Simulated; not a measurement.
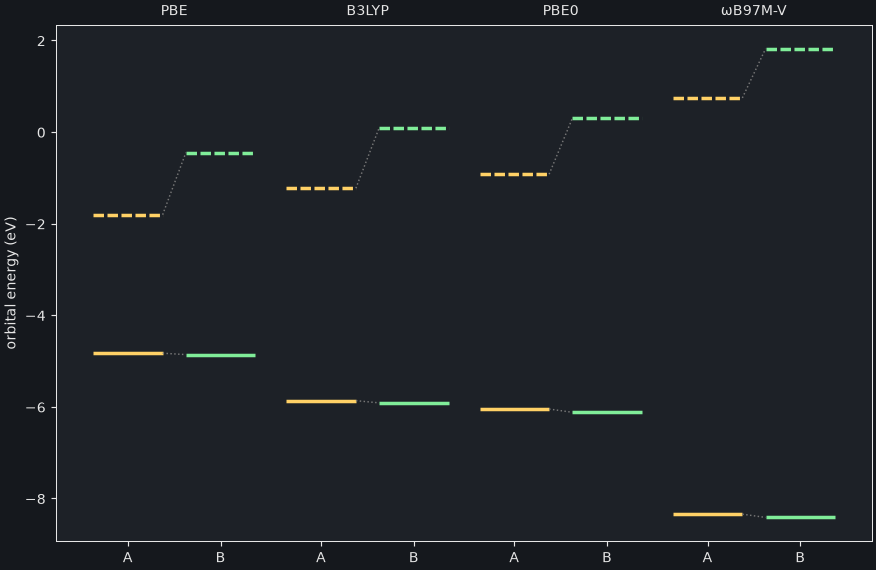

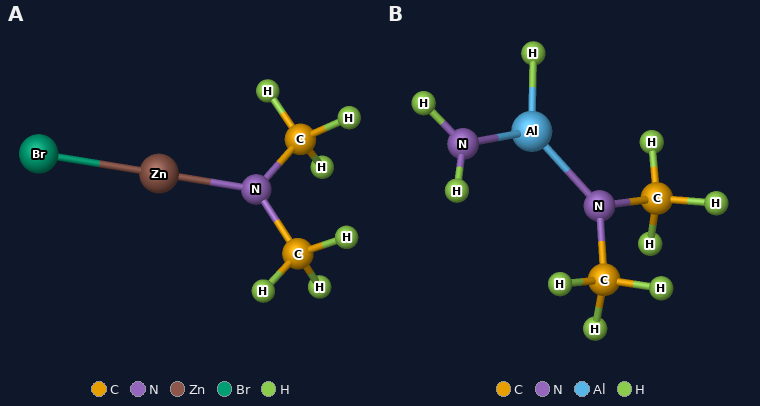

One change: A, C₂H₆BrNZn (SMILES C[N](C)[Zn][Br]), becomes B, C₂H₉AlN₂ (SMILES C[N](C)[AlH][NH2]). ZnBr (bound through Zn) on N is replaced by AlNH₃ (bound through Al). HOMO (solid) and LUMO (dashed) computed in def2-TZVPP at PBE0-D4/def2-TZVP geometries, both minima by their frequencies, gas phase. Empty levels above zero depend strongly on the basis.

### What does the change do to HOMO and LUMO?

PBE: the HOMO falls by 0.03 eV, the LUMO rises by 1.35 eV, and the separation goes from 3.02 to 4.41 eV. B3LYP: the HOMO falls by 0.05 eV, the LUMO rises by 1.31 eV, and the separation goes from 4.64 to 6.00 eV. PBE0: the HOMO falls by 0.07 eV, the LUMO rises by 1.22 eV, and the separation goes from 5.13 to 6.42 eV. ωB97M-V: the HOMO falls by 0.07 eV, the LUMO rises by 1.07 eV, and the separation goes from 9.09 to 10.23 eV.

### Do the functionals agree on the effect?

They agree on the direction for both levels; the HOMO shift lies between −0.07 and −0.03 eV and the LUMO shift between 1.07 and 1.35 eV, while the separations themselves differ by up to 6.1 eV between functionals.

Caveats: one conformer of each flexible molecule.
